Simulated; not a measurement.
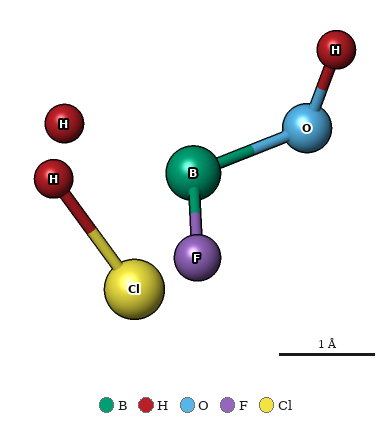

Figure 1. The starting structure (ball-and-stick view, seen at a tilt). Bond lengths as drawn: B–F 1.32 Å, B–O 1.41 Å, Cl–H 1.53 Å and H–O 1.01 Å.

## Run report: BH3ClOF, geometry relaxation

BH3ClOF, computed with RKS PBE0-D4/cc-pVDZ.

The input holds or restrains some coordinates. It belongs to a series of runs on one base structure; here: pulled along the bonds that form and break, towards end A.

Output
```
The last accepted step is kept in [file] (removed where the run ends without a failure and the disk answers)
Engine: dft, x86_64-unknown-linux-gnu
Functional definition: PBE0
  parameter a = 0.25
  parameter kappa = 0.804
  parameter beta = 0.06672455060314922
  exchange = (1 - a)*pbe_x(kappa = kappa, mu = beta*pi^2/3) + a*exact_x
  correlation = pbe_c(beta = beta)
800 factors; integrals over basis functions are off by at most 4.0e-4 eV
mean field evaluation 1: about -17998.8890 eV, gradient 4.6e1 eV
mean field evaluation 2: about -17992.5004 eV, gradient 7.5e1 eV
mean field evaluation 4: about -18002.4418 eV, gradient 2.9e0 eV
mean field evaluation 8: about -18002.5071 eV, gradient 9.0e-2 eV
mean field evaluation 16: about -18002.5071 eV, gradient 1.1e-5 eV
mean field -18002.50707819 eV, -661.5799325858 hartree, gradient 1.1e-5 eV, S^2 0.000000; 0 other end points of the search recorded, 0 dependent functions left out
the calculation of the forces begins
reference -18002.50709870 eV, -661.5799333396 hartree; 21, 21 occupied and 54, 54 virtual orbitals, 800 factors
relax step   1: F+E_penalty+E_count = -18002.60190714 eV  Δ(F+E_penalty+E_count) = +0.000e0 eV  max|allowed force component| = 3.677e0 eV/Å  E_restraint = 28.62359961 eV  max|allowed force component, restraints' pulls added| = 3.404e1 eV/Å  Δτ_max = 0.0000 Å  (27 SCF iters, accepted)
  distance B 0 - Cl 5 = 2.1600 Å
  distance H 6 - H 1 = 0.8848 Å
  distance B 0 - H 1 = 1.5400 Å
  distance H 6 - Cl 5 = 1.5269 Å
these checks for a lower state are left out or cut short: starts, cluster_reference, orbital_swaps, neighbouring_geometries, increment
801 factors; integrals over basis functions are off by at most 1.1e-3 eV
mean field -18003.31241473 eV, -661.6095281578 hartree, gradient 1.1e-5 eV, S^2 0.000000; 0 other end points of the search recorded, 0 dependent functions left out
[... from here on the field's lines of each further geometry are left out, up to the last ...]
relax step   2: F+E_penalty+E_count = -18003.40757645 eV  Δ(F+E_penalty+E_count) = -8.057e-1 eV  max|allowed force component| = 2.223e0 eV/Å  E_restraint = 12.91151253 eV  max|allowed force component, restraints' pulls added| = 2.303e1 eV/Å  Δτ_max = 0.1949 Å  (35 SCF iters, accepted)
relax step   3: F+E_penalty+E_count = -18004.02753823 eV  Δ(F+E_penalty+E_count) = -6.200e-1 eV  max|allowed force component| = 2.538e0 eV/Å  E_restraint = 3.06216270 eV  max|allowed force component, restraints' pulls added| = 1.029e1 eV/Å  Δτ_max = 0.1907 Å  (28 SCF iters, accepted)
relax step   4: F+E_penalty+E_count = -18004.38607485 eV  Δ(F+E_penalty+E_count) = -3.585e-1 eV  max|allowed force component| = 2.322e0 eV/Å  E_restraint = 0.15994283 eV  max|allowed force component, restraints' pulls added| = 2.853e0 eV/Å  Δτ_max = 0.1942 Å  (29 SCF iters, accepted)
relax step   5: F+E_penalty+E_count = -18004.57441113 eV  Δ(F+E_penalty+E_count) = -1.883e-1 eV  max|allowed force component| = 1.412e0 eV/Å  E_restraint = 0.02370827 eV  max|allowed force component, restraints' pulls added| = 1.030e0 eV/Å  Δτ_max = 0.1947 Å  (28 SCF iters, accepted)
relax step   6: F+E_penalty+E_count = -18004.76053969 eV  Δ(F+E_penalty+E_count) = -1.861e-1 eV  max|allowed force component| = 1.214e0 eV/Å  E_restraint = 0.01701377 eV  max|allowed force component, restraints' pulls added| = 1.115e0 eV/Å  Δτ_max = 0.2000 Å  (28 SCF iters, accepted)
relax step   7: F+E_penalty+E_count = -18004.70757057 eV  Δ(F+E_penalty+E_count) = +5.297e-2 eV  max|allowed force component| = 2.621e0 eV/Å  E_restraint = 0.02224758 eV  max|allowed force component, restraints' pulls added| = 2.621e0 eV/Å  Δτ_max = 0.1967 Å  (35 SCF iters, rejected (line search))
relax step   8: F+E_penalty+E_count = -18004.87532535 eV  Δ(F+E_penalty+E_count) = -1.148e-1 eV  max|allowed force component| = 1.124e0 eV/Å  E_restraint = 0.01926513 eV  max|allowed force component, restraints' pulls added| = 6.564e-1 eV/Å  Δτ_max = 0.0984 Å  (29 SCF iters, accepted)
relax step   9: F+E_penalty+E_count = -18004.96257292 eV  Δ(F+E_penalty+E_count) = -8.725e-2 eV  max|allowed force component| = 1.088e0 eV/Å  E_restraint = 0.02074383 eV  max|allowed force component, restraints' pulls added| = 5.868e-1 eV/Å  Δτ_max = 0.1000 Å  (29 SCF iters, accepted)
relax step  10: F+E_penalty+E_count = -18005.04917684 eV  Δ(F+E_penalty+E_count) = -8.660e-2 eV  max|allowed force component| = 1.067e0 eV/Å  E_restraint = 0.02135074 eV  max|allowed force component, restraints' pulls added| = 1.938e-1 eV/Å  Δτ_max = 0.1500 Å  (28 SCF iters, accepted)
the calculation of the forces begins
reference -18004.97856968 eV, -661.6707582228 hartree; 21, 21 occupied and 54, 54 virtual orbitals, 800 factors
relax step  11: F+E_penalty+E_count = -18005.05865653 eV  Δ(F+E_penalty+E_count) = -9.480e-3 eV  max|allowed force component| = 1.040e0 eV/Å  E_restraint = 0.02161704 eV  max|allowed force component, restraints' pulls added| = 7.795e-2 eV/Å  Δτ_max = 0.0708 Å  (29 SCF iters, accepted)
  distance B 0 - Cl 5 = 3.0633 Å
  distance H 6 - H 1 = 1.8632 Å
  distance B 0 - H 1 = 1.2000 Å
  distance H 6 - Cl 5 = 1.3337 Å
800 factors; integrals over basis functions are off by at most 1.1e-3 eV
mean field evaluation 96: about -18004.9350 eV, gradient 6.9e-2 eV
```

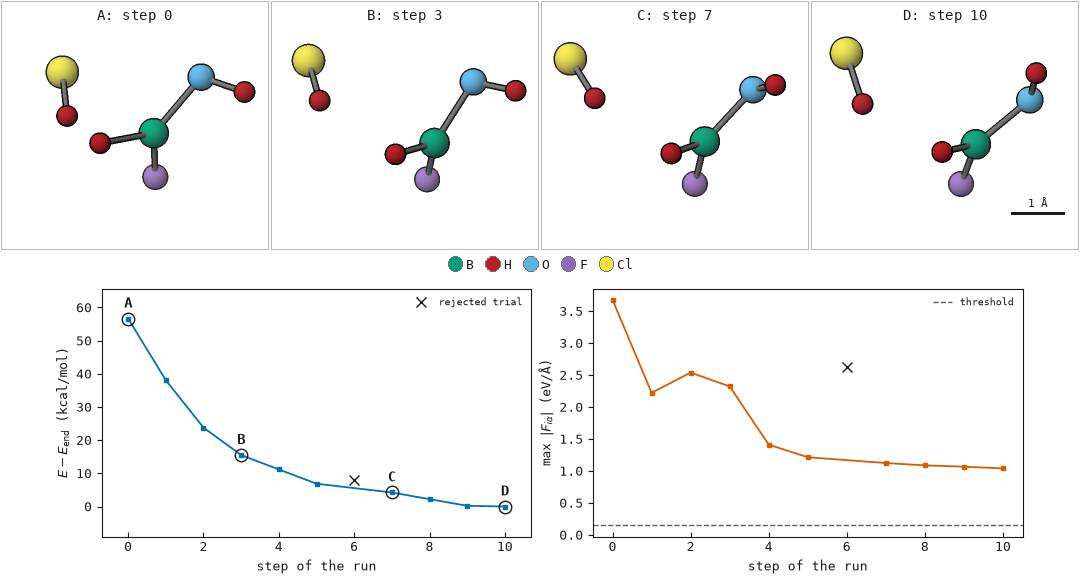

Figure 2. Frames of the restrained relaxation (ball-and-stick view, seen at a tilt) above the curves, on which the letters mark them (the first geometry is step 0 here and step 1 in the log).

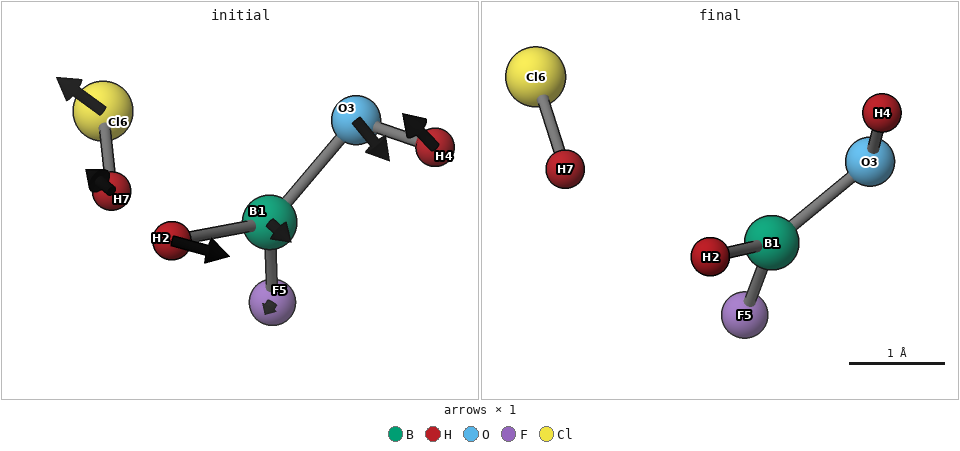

Figure 3. Before (left) and after (right) the restrained relaxation, at one scale (ball-and-stick view, seen at a tilt). The black arrows give the displacements, at true length. The atom that moves furthest after the best rigid fit is H2 (0.64 Å). By element the largest moves are H 0.64 Å, Cl 0.63 Å, O 0.57 Å, B 0.32 Å, F 0.16 Å. Among the contacts that change: B1–H2 1.540 → 1.200 Å, Cl6–H7 1.527 → 1.334 Å, B1–O3 1.410 → 1.345 Å, O3–H4 1.010 → 0.963 Å. New bonds form: B1–H2 (1.54 → 1.20 Å). Among the angles that change: H2–B1–O3 120.0° → 123.5°, B1–O3–H4 109.5° → 112.2°. Over 10 geometry steps the energy falls by 56.7 kcal/mol. The largest force component goes from 3.7 to 1 eV/Å. The line search rejected the trial step at point 6 (counted from 0) and went back. (Atoms are counted from 1 in the order of the input.)

```
mean field -18004.97854810 eV, -661.6707574298 hartree, gradient 1.3e-5 eV, S^2 0.000000; 1 other end points of the search recorded, 0 dependent functions left out
the calculation of the forces begins
reference -18004.97856968 eV, -661.6707582228 hartree; 21, 21 occupied and 54, 54 virtual orbitals, 800 factors
Total energy: -18005.05867811 eV, -661.6737021535 hartree
Atom 0 at    -0.059866    -0.303372    -0.089121 Å, force     0.024009    -0.093306    -0.364526 eV/Å
Atom 1 at     0.043715    -0.466334     1.095232 Å, force     0.012931    -0.112178     0.300544 eV/Å
Atom 2 at     0.964943    -0.438071    -0.949692 Å, force    -0.006903    -0.008607     0.007881 eV/Å
Atom 3 at     1.795681    -0.627023    -0.499802 Å, force    -0.005951    -0.000318    -0.018912 eV/Å
Atom 4 at    -1.263804    -0.028049    -0.587392 Å, force    -0.044905    -0.024389    -0.025845 eV/Å
Atom 5 at     0.269383     2.511122     1.074635 Å, force    -0.192576    -0.800710     0.512809 eV/Å
Atom 6 at    -0.012951     1.323128     1.610940 Å, force     0.213394     1.039508    -0.411950 eV/Å
Dipole moment:     0.382462    -0.348388     0.325822 e Å
```

Trajectory as extended XYZ (Å, eV, eV/Å), 11 frames, from step=1 to step=11
```
7
Properties=species:S:1:pos:R:3:forces:R:3 step=1 energy=-18002.60191
B     0.0000    0.0000    0.0000    2.0213   2.8814  -0.0090
H     0.0000    0.0000    1.5400   -0.2709  -3.6772  -1.1986
O     1.2211    0.0000   -0.7050   -0.5845  -2.9638   1.1635
H     1.5209   -0.9519   -0.8599   -0.4375   1.7291   0.1417
F    -1.1431    0.0000   -0.6600   -0.7821  -1.0797   0.5509
Cl    0.0968    2.0475    0.6811    0.0009   1.6393  -0.0759
H     0.0414    0.8758    1.6586    0.0528   1.4708  -0.5725
7
Properties=species:S:1:pos:R:3:forces:R:3 step=2 energy=-18003.40758
B     0.0026   -0.1183    0.0136    1.2737   1.6544   0.8589
H    -0.0088   -0.1703    1.4456   -0.1911  -1.3564  -2.2229
O     1.2136   -0.0218   -0.6911   -0.9402  -2.0410   0.8127
H     1.5230   -0.9455   -0.8627   -0.0175   0.9793   0.0823
F    -1.1459   -0.0122   -0.6514   -0.1488  -0.7031   0.5453
Cl    0.1036    2.1995    0.7453   -0.0545  -0.4750   1.5961
H     0.0490    1.0401    1.6555    0.0784   1.9418  -1.6724
7
Properties=species:S:1:pos:R:3:forces:R:3 step=3 energy=-18004.02754
B     0.0040   -0.2713    0.0298    0.5172   2.5383  -0.0594
H    -0.0167   -0.3117    1.3179   -0.1769  -1.0763  -1.4590
O     1.1960   -0.0435   -0.6809   -1.2475  -1.7410   0.7382
H     1.5292   -0.9386   -0.8633    0.5333   0.2803  -0.1290
F    -1.1412   -0.0179   -0.6415    0.3541  -0.9094   0.6740
Cl    0.1078    2.3268    0.8277   -0.0597  -0.8915   1.4608
H     0.0580    1.2276    1.6651    0.0795   1.7996  -1.2255
7
Properties=species:S:1:pos:R:3:forces:R:3 step=4 energy=-18004.38607
B     0.0026   -0.3314    0.0159    0.3483   2.3220  -1.5256
H    -0.0237   -0.4068    1.2011   -0.1379  -0.8770   0.5009
O     1.1726   -0.0960   -0.7028   -1.0540  -1.2020   0.5099
H     1.5574   -0.9669   -0.8567    0.6506   0.0156  -0.0996
F    -1.1459   -0.0778   -0.6406    0.1882  -0.6333   0.4625
Cl    0.1085    2.4800    0.9471   -0.0398  -0.7297   0.7888
H     0.0657    1.3703    1.6908    0.0447   1.1043  -0.6369
7
Properties=species:S:1:pos:R:3:forces:R:3 step=5 energy=-18004.57441
B     0.0041   -0.2273   -0.0122    0.5875  -0.2540  -1.1228
H    -0.0172   -0.4372    1.1903    0.0126   0.0290  -0.1914
O     1.1555   -0.1484   -0.7883   -0.8518  -0.7753   0.6508
H     1.5859   -1.0246   -0.8043    0.1080   0.6290   0.1485
F    -1.1692   -0.1796   -0.6596    0.1470   0.2369   0.4264
Cl    0.1107    2.6115    1.0907   -0.0559  -1.2772   0.6239
H     0.0672    1.3769    1.6381    0.0526   1.4116  -0.5353
7
Properties=species:S:1:pos:R:3:forces:R:3 step=6 energy=-18004.76054
B    -0.0253   -0.2469   -0.0672    0.1654  -0.0490  -0.7407
H    -0.0030   -0.4345    1.1228    0.0416  -0.2010   0.1884
O     1.0939   -0.1941   -0.8552   -1.1154  -0.1768   0.0806
H     1.6527   -0.9393   -0.6362    0.7015  -0.0183   0.2620
F    -1.2292   -0.1508   -0.6415    0.2096   0.2675   0.1214
Cl    0.1072    2.5815    1.0950    0.0373  -1.0365   0.5554
H     0.1408    1.3555    1.6371   -0.0401   1.2141  -0.4671
7
Properties=species:S:1:pos:R:3:forces:R:3 step=7 energy=-18004.70757 accepted=F
B    -0.0482   -0.2589   -0.1176   -0.4760   0.0289  -0.2497
H     0.0295   -0.4455    1.0661    0.0863  -0.2574   0.3171
O     1.0226   -0.2492   -0.9423    2.1759  -2.6208   1.5353
H     1.7476   -0.8753   -0.4762   -2.2398   2.4910  -1.6174
F    -1.2881   -0.0903   -0.6012    0.4542   0.1530  -0.0777
Cl    0.1118    2.5596    1.1007    0.0698  -0.9266   0.5265
H     0.1618    1.3310    1.6252   -0.0705   1.1319  -0.4341
7
Properties=species:S:1:pos:R:3:forces:R:3 step=8 energy=-18004.87533
B    -0.0318   -0.2576   -0.0826   -0.0750   0.0399  -0.7113
H     0.0212   -0.4501    1.1016    0.0604  -0.2464   0.2786
O     1.0594   -0.2427   -0.8975   -0.6564  -0.5813   0.1961
H     1.6929   -0.8897   -0.5613    0.3522   0.3976   0.0617
F    -1.2493   -0.0937   -0.6149    0.3171   0.1915   0.0731
Cl    0.1056    2.5669    1.0926    0.0485  -0.9250   0.5110
H     0.1392    1.3382    1.6169   -0.0468   1.1238  -0.4092
7
Properties=species:S:1:pos:R:3:forces:R:3 step=9 energy=-18004.96257
B    -0.0421   -0.2689   -0.0915   -0.2295   0.0244  -0.7066
H     0.0336   -0.4662    1.0890    0.0599  -0.2135   0.3192
O     1.0254   -0.2944   -0.9273   -0.3102  -0.5868   0.3524
H     1.7263   -0.8143   -0.5047    0.1093   0.4523  -0.1401
F    -1.2642   -0.0622   -0.6004    0.3659   0.1135   0.0652
Cl    0.1345    2.5543    1.0874    0.0196  -0.8774   0.4942
H     0.1236    1.3232    1.6023   -0.0148   1.0876  -0.3843
7
Properties=species:S:1:pos:R:3:forces:R:3 step=10 energy=-18005.04918
B    -0.0546   -0.2933   -0.0902   -0.2279  -0.0485  -0.3672
H     0.0463   -0.4864    1.0891    0.0188  -0.1121   0.3409
O     0.9745   -0.4043   -0.9454    0.1938  -0.1634   0.0833
H     1.7770   -0.6755   -0.4789   -0.0698   0.1165  -0.1635
F    -1.2616   -0.0086   -0.5811    0.0689  -0.0152  -0.0085
Cl    0.2040    2.5315    1.0757   -0.0816  -0.8441   0.4939
H     0.0515    1.3081    1.5856    0.0977   1.0668  -0.3790
7
Properties=species:S:1:pos:R:3:forces:R:3 step=11 energy=-18005.05866
B    -0.0599   -0.3034   -0.0891    0.0240  -0.0933  -0.3645
H     0.0437   -0.4663    1.0952    0.0129  -0.1122   0.3005
O     0.9649   -0.4381   -0.9497   -0.0069  -0.0086   0.0079
H     1.7957   -0.6270   -0.4998   -0.0060  -0.0003  -0.0189
F    -1.2638   -0.0280   -0.5874   -0.0449  -0.0244  -0.0258
Cl    0.2694    2.5111    1.0746   -0.1926  -0.8007   0.5128
H    -0.0130    1.3231    1.6109    0.2134   1.0395  -0.4119
```

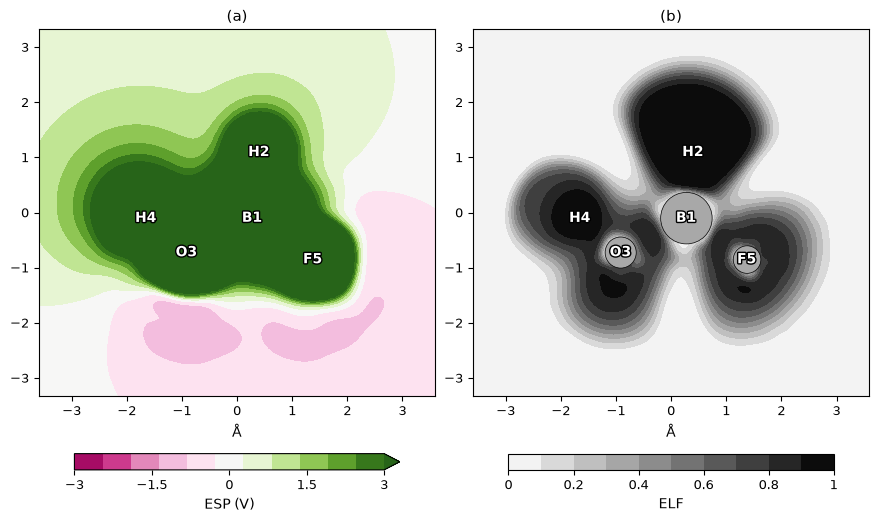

Figure 4. (a) molecular electrostatic potential; (b) electron localisation function on the plane of atoms O3, B1 and F5. Grey discs, where drawn, cover atomic cores. Atoms in the plane: B, H, O and F. B–F (1.33 Å): the ELF peaks at about 0.90 between the atoms, which marks a polar covalent bond. B–H (1.20 Å): the ELF climbs to about 1 towards the hydrogen; a covalent bond by its length.

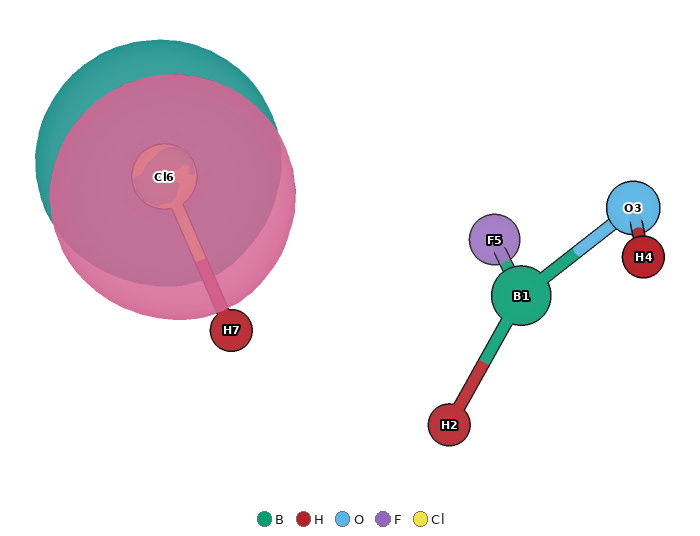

Figure 5. One frontier orbital at ±0.2 Å⁻³ᐟ² (teal and pink are the two phases), seen from the side. The HOMO−1, at −9.32 eV.

This output came from the following input.

Input file
```yaml
crystal:
  periodic: [false, false, false]
  atoms:
    - { symbol: B, position_ang: [0.0, 0.0, 0.0] }
    - { symbol: H, position_ang: [0.0, 0.0, 1.54] }
    - { symbol: O, position_ang: [1.2211, 0.0, -0.705] }
    - { symbol: H, position_ang: [1.5209, -0.9519, -0.8599] }
    - { symbol: F, position_ang: [-1.1431, 0.0, -0.66] }
    - { symbol: Cl, position_ang: [0.0968, 2.0475, 0.6811] }
    - { symbol: H, position_ang: [0.0414, 0.8758, 1.6586] }
basis:
  gaussian: { orbitals: cc-pVDZ }
hamiltonian:
  xc: pbe0
  dispersion: d4
relax:
  f_tol: 0.15
  max_steps: 25
  restrain:
    - { distance: [0, 5], at: 3.06, k: 30.0 }
    - { distance: [6, 1], at: 1.86, k: 30.0 }
    - { distance: [0, 1], at: 1.19, k: 30.0 }
    - { distance: [6, 5], at: 1.37, k: 30.0 }
output:
  orbitals: {}
```

Launched with:
```bash
dft run input.yaml --threads 1 --pin off --max-ram 2048MiB --backend cpu --events-out ev --progress --plain --runs-dir out
```

Summary

| quantity | value |
| --- | --- |
| outcome | converged under the restraints of the input |
| total energy | −18005.0587 eV |
| mean-field energy | −18004.9786 eV |
| largest force (length of the vector) at the end, held atoms and coordinates included | 1.138 eV/Å |
| hardware | 1 thread of Intel Xeon @ 2.50GHz (Skylake/Cascade Lake), 32 GiB of memory available, shared host |
| wall time | 46 s |
| peak memory | 0.16 GiB |
